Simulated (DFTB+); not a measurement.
# Geometry relaxation, with input and output: CH$_{2}$Cl$_{2}$GaN

- system: CH$_{2}$Cl$_{2}$GaN, SMILES C=[N][Ga]([Cl])[Cl]
- method: GFN2-xTB, R-SCC, dispersion built in (DFTB+ 25.1)

The geometry comes from this level: GFN2-xTB.

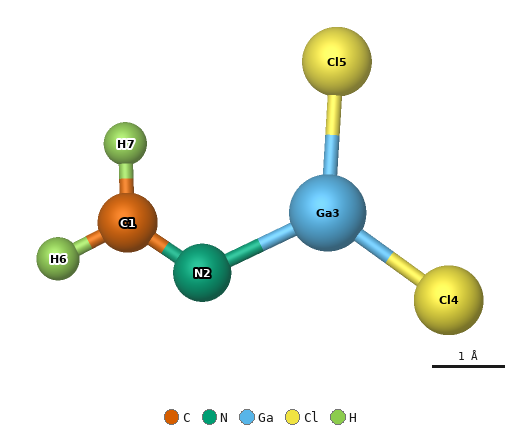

The starting structure (ball-and-stick view, seen on its broad side; atoms are numbered from 1 in the order of the input). Sticks mark near contacts. Bond lengths as drawn: Cl–Ga 2.08 to 2.11 Å, C–H 1.09 to 1.10 Å, C–N 1.25 Å and Ga–N 1.93 Å.

The input (dftb_in.hsd):
```
Geometry = GenFormat {
  7 C
  C N Ga Cl H
     1  1      0.235980      0.421570      1.384380
     2  2     -0.324960     -0.505980      0.754290
     3  3     -0.304040     -0.528290     -1.178390
     4  4     -1.256020     -2.094330     -2.163820
     5  4      0.676700      1.032100     -2.207950
     6  5      0.205250      0.401190      2.474580
     7  5      0.767090      1.273740      0.936910
}
Driver = GeometryOptimisation {
  Optimiser = LBFGS {}
  MaxSteps = 100
  Convergence {
    GradElem = 0.001
  }
  AppendGeometries = Yes
}
Hamiltonian = xTB {
  Method = "GFN2-xTB"
  Charge = 0
}
Analysis {
  PrintForces = Yes
}
Options {
  WriteResultsTag = Yes
}
ParserOptions {
  ParserVersion = 14
}
```

Run as:
```bash
dftb+ > run.log
```

What the program printed:
```
|  DFTB+ development version (commit: a23bfb2)

Reading input file 'dftb_in.hsd'
Parser version: 14

--------------------------------------------------------------------------------

Processed input in HSD format written to 'dftb_pin.hsd'

Starting initialization...
--------------------------------------------------------------------------------
OpenMP threads:              1
Chosen random seed:          222957963
Current stacksize:           unlimited
Mode:                        Geometry optimisation relaxation
Self consistent charges:     Yes
SCC-tolerance:                 0.100000E-04
Max. scc iterations:                    100
Shell resolved Hubbard:      Yes
Spin polarisation:           No
Nr. of up electrons:            14.000000
Nr. of down electrons:          14.000000
Periodic boundaries:         No
Electronic solver:           Relatively robust
Mixer:                       Broyden mixer
Mixing parameter:                  0.200000
Nr. of chrg. vec. in memory:            100
Max. SCC-cycles:                        100
Max. nr. of geometry steps:             100
tblite library version:      0.3.0
-> parametrization:          GFN2-xTB
-> repulsion:                Yes
-> dispersion:               Yes
-> halogen bonding:          No
-> electrostatics:           Yes
   -> isotropic:             Yes
   -> anisotropic:           Yes
   -> third-order:           Yes
Electronic temperature:              0.950045E-03 H      0.258520E-01 eV
Initial charges:             Set automatically (system chrg:   0.000E+00)
Included shells:             C:  s, p
                             N:  s, p
                            Ga:  s, p, d
                            Cl:  s, p, d
                             H:  s
Extra options:
                             Mulliken analysis
                             Force calculation
Force type                   original

--------------------------------------------------------------------------------

***  Geometry step: 0

 iSCC Total electronic   Diff electronic      SCC error
    1   -0.16288334E+02    0.00000000E+00    0.24439837E+01
    2   -0.16505880E+02   -0.16288334E+02    0.19905551E+01
    3   -0.16529889E+02   -0.21754683E+00    0.63291446E+00
    4   -0.16554981E+02   -0.24008428E-01    0.87710706E+00
    5   -0.16556672E+02   -0.25092139E-01    0.39252789E+00
    6   -0.16556922E+02   -0.16906073E-02    0.12568921E+00
    7   -0.16559542E+02   -0.25062075E-03    0.69703798E-01
    8   -0.16560981E+02   -0.26199598E-02    0.78994451E-01
    9   -0.16561348E+02   -0.14387370E-02    0.74090397E-02
   10   -0.16561316E+02   -0.36663931E-03    0.66601541E-02
   11   -0.16561350E+02    0.31905955E-04    0.48597665E-02
   12   -0.16561384E+02   -0.34549849E-04    0.14585480E-02
   13   -0.16561384E+02   -0.33659538E-04    0.19008184E-02
   14   -0.16561385E+02   -0.30765401E-06    0.40796902E-03
   15   -0.16561387E+02   -0.12191316E-05    0.37841218E-03
   16   -0.16561388E+02   -0.16466502E-05    0.23483552E-03
   17   -0.16561389E+02   -0.89136689E-06    0.21904500E-03
   18   -0.16561389E+02   -0.54701227E-06    0.64287755E-04
   19   -0.16561389E+02   -0.12195240E-06    0.19709244E-04
   20   -0.16561389E+02    0.32555995E-07    0.30858193E-04
   21   -0.16561388E+02    0.80670937E-07    0.16157642E-04
   22   -0.16561389E+02    0.50269723E-07    0.21442795E-05

Total Energy:                      -16.4762826867 H         -448.3425 eV
Extrapolated to 0K:                -16.4762826867 H         -448.3425 eV
Total Mermin free energy:          -16.4762826867 H         -448.3425 eV
Force related energy:              -16.4762826867 H         -448.3425 eV

total energy  -1.6476283E+01 H       energy change -1.6476283E+01 H
gradient norm  7.4304306E-04 H/a0    max. gradient  4.0391313E-04 H/a0
step length    0.0000000E+00 a0      max. step      0.0000000E+00 a0

Geometry converged

--------------------------------------------------------------------------------
--------------------------------------------------------------------------------
SCC                                    +       0.01 ( 80.6%)       0.01 ( 82.4%)
--------------------------------------------------------------------------------
Missing                                +       0.00 ( 19.4%)       0.00 ( 17.6%)
Total                                  =       0.02 (100.0%)       0.02 (100.0%)
--------------------------------------------------------------------------------
```

File detailed.out:
```
Fermi distribution function

Geometry optimization step: 0

********************************************************************************
 iSCC Total electronic   Diff electronic      SCC error
   22   -0.16561389E+02    0.50269723E-07    0.21442795E-05
********************************************************************************

 Total charge:    -0.00000000

 Atomic gross charges (e)
 Atom           Charge
    1       0.06985792
    2      -0.16904788
    3       0.04117120
    4      -0.02596961
    5      -0.07328005
    6       0.08138726
    7       0.07588116

Nr. of electrons (up):     28.00000000
Atom populations (up)
 Atom       Population
    1       3.93014208
    2       5.16904788
    3       2.95882880
    4       7.02596961
    5       7.07328005
    6       0.91861274
    7       0.92411884

l-shell populations (up)
 Atom Sh.   l       Population
    1   1   0       1.10766430
    1   2   1       2.82247778
    2   1   0       1.45620124
    2   2   1       3.71284664
    3   1   0       1.32246779
    3   2   1       0.72985199
    3   3   2       0.90650902
    4   1   0       1.89672705
    4   2   1       5.12972913
    4   3   2      -0.00048657
    5   1   0       1.90082383
    5   2   1       5.17239073
    5   3   2       0.00006549
    6   1   0       0.91861274
    7   1   0       0.92411884

Orbital populations (up)
 Atom Sh.   l   m       Population  Label
    1   1   0   0       1.10766430  s
    1   2   1  -1       0.93589898  p_y
    1   2   1   0       1.02364834  p_z
    1   2   1   1       0.86293046  p_x
    2   1   0   0       1.45620124  s
    2   2   1  -1       1.30757146  p_y
    2   2   1   0       1.22620905  p_z
    2   2   1   1       1.17906613  p_x
    3   1   0   0       1.32246779  s
    3   2   1  -1       0.22214138  p_y
    3   2   1   0       0.32824925  p_z
    3   2   1   1       0.17946135  p_x
    3   3   2  -2       0.23519223  d_xy
    3   3   2  -1       0.13937605  d_yz
    3   3   2   0       0.17304469  d_z2
    3   3   2   1       0.18583685  d_xz
    3   3   2   2       0.17305921  d_x2-y2
    4   1   0   0       1.89672705  s
    4   2   1  -1       1.62827396  p_y
    4   2   1   0       1.75894838  p_z
    4   2   1   1       1.74250679  p_x
    4   3   2  -2      -0.00030934  d_xy
    4   3   2  -1      -0.00002113  d_yz
    4   3   2   0      -0.00001888  d_z2
    4   3   2   1      -0.00021573  d_xz
    4   3   2   2       0.00007851  d_x2-y2
    5   1   0   0       1.90082383  s
    5   2   1  -1       1.65356673  p_y
    5   2   1   0       1.76611598  p_z
    5   2   1   1       1.75270801  p_x
    5   3   2  -2      -0.00028404  d_xy
    5   3   2  -1       0.00008457  d_yz
    5   3   2   0       0.00022832  d_z2
    5   3   2   1      -0.00009507  d_xz
    5   3   2   2       0.00013171  d_x2-y2
    6   1   0   0       0.91861274  s
    7   1   0   0       0.92411884  s

Fermi level:                        -0.3472762340 H           -9.4499 eV
Band energy:                       -16.4357482442 H         -447.2395 eV
TS:                                  0.0000000000 H            0.0000 eV
Band free energy (E-TS):           -16.4357482442 H         -447.2395 eV
Extrapolated E(0K):                -16.4357482442 H         -447.2395 eV
Input / Output electrons (q):     28.0000000000     28.0000000000

Energy H0:                         -16.5890814110 H         -451.4119 eV
Energy SCC:                          0.0276928926 H            0.7536 eV
Total Electronic energy:           -16.5613885184 H         -450.6583 eV
Repulsive energy:                    0.0904386681 H            2.4610 eV
Total energy:                      -16.4762826867 H         -448.3425 eV
Extrapolated to 0:                 -16.4762826867 H         -448.3425 eV
Total Mermin free energy:          -16.4762826867 H         -448.3425 eV
Force related energy:              -16.4762826867 H         -448.3425 eV

Non-constrained calculation

SCC converged

Full geometry written in geo_end.{xyz|gen}

Total Forces
    1     -0.000140663062     -0.000064855771     -0.000120936260
    2      0.000337589506      0.000403913135      0.000056135646
    3     -0.000089087700      0.000010516908     -0.000024850961
    4      0.000010958881     -0.000028523106      0.000014939652
    5      0.000007023892     -0.000014754087      0.000005550451
    6      0.000040174838      0.000062643540     -0.000125902919
    7     -0.000165996354     -0.000368940620      0.000195064390

Maximal derivative component:        0.403913E-03 au

Dipole moment:    0.35303265    0.59107788    0.71735405 au
Dipole moment:    0.89731955    1.50237024    1.82333227 Debye

Geometry converged
```

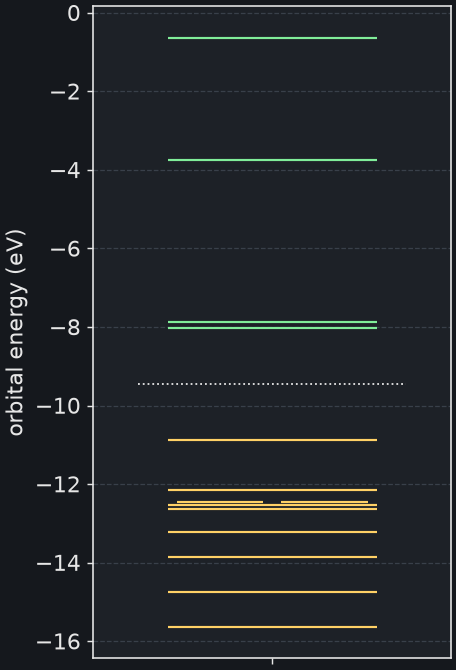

Orbital energies near the frontier; the dotted line parts filled from empty levels, and levels within 0.02 eV of each other stand side by side. Highest filled −10.88 eV, lowest empty −8.02 eV, 2.86 eV apart.

Summary:

| quantity | value |
| --- | --- |
| outcome | converged |
| Mermin free energy | −16.476283 hartree |
| basis functions | 37 |
| largest force | 0.027 eV/Å |
| HOMO | −10.88 eV |
| LUMO | −8.02 eV |
| dipole moment | 2.53 D |
| hardware | 1 thread of Intel Xeon (Granite Rapids), 32 GiB of memory available, shared host |
| peak memory | 0.071 GiB |

Remarks:

Settings chosen away from the usual ones: optimiser.

Run time: the DFTB+ run behind this (7 atoms in its input) took 0.06 s on one thread of Intel Xeon 6975P-C (Granite Rapids). The machine was shared, so the time is rough.
